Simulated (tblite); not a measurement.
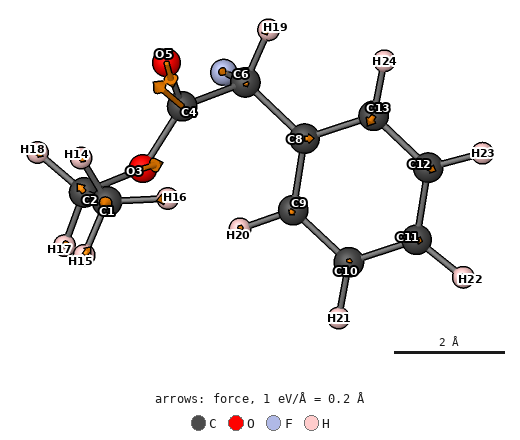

Starting geometry of C10H11FO2 with the computed forces as orange arrows. The picture is a ball-and-stick view, seen at a tilt.

The calculation used GFN2-xTB geometry optimisation, gas phase (tblite). 

Question: What follows when this structure is relaxed?

Answer: It isn't relaxed: the largest force vector, on a C atom, is 5.21 eV/Å. The final displacements have little in common with the starting forces (cosine between the two patterns 0.13). After 138 geometry steps the energy has fallen by 83.7 kJ/mol. An H atom moves most after the best rigid fit: 1.81 Å. Largest moves by element: H 1.81 Å, F 0.83 Å, C 0.52 Å, O 0.45 Å. Some distances before and after: C–O 1.266 → 1.203 Å, C–H 1.122 → 1.086 Å, C–O 1.354 → 1.322 Å, C–O 1.402 → 1.430 Å. Among the angles between lasting bonds that change: O–C–C 124.6° → 111.3°, C–O–C 125.9° → 117.1°, O–C–C 115.0° → 122.7°. Among other motions, torsion angles change about C–C by about 45°, C–C by about 35°, C–C by about 35°.

The GFN2-xTB geometry optimisation behind this (24 atoms in its input) needed 0.89 s on 2 threads of AMD EPYC 9R45, with a peak memory of 0.18 GiB. The host was shared, so the time is rough.
